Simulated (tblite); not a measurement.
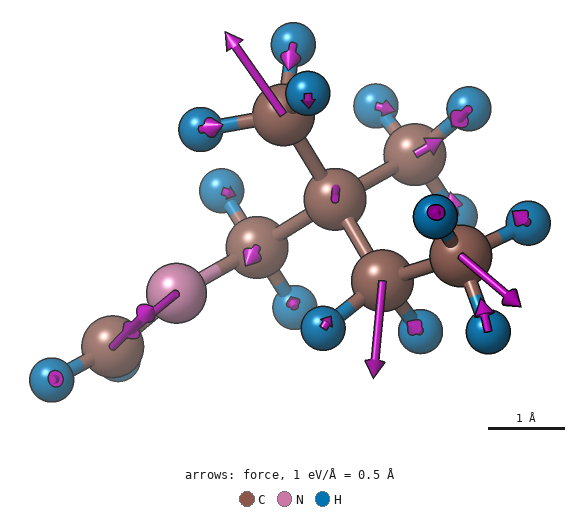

Starting geometry of C$_{7}$H$_{15}$N with the computed forces as purple arrows. Style: ball-and-stick. Shown at a tilt.

The calculation used GFN2-xTB geometry optimisation, gas phase in tblite 0.8.0. 

Q: Is this structure relaxed? If not, where do the atoms go?

A: It isn't relaxed: the largest force vector, on C atoms, is 2.73 eV/Å. The final displacements have little in common with the starting forces (cosine between the two patterns 0.17). The largest move after the best rigid fit is that of an H atom, 1.02 Å. By element the largest moves are H 1.02 Å, N 0.43 Å, C 0.32 Å. Among the contacts that change: C–C 1.459 → 1.539 Å, C–C 1.474 → 1.528 Å, C–H 1.128 → 1.088 Å, C–N 1.289 → 1.249 Å. Bond angles that change, for instance: C–C–C 121.2° → 111.3°, C–C–H 119.0° → 110.9°, H–C–H 114.7° → 108.7°. Among other motions, groups turn about C–N by about 50°, C–C by about 40°. The energy falls by 79.9 kJ/mol in 107 geometry steps.
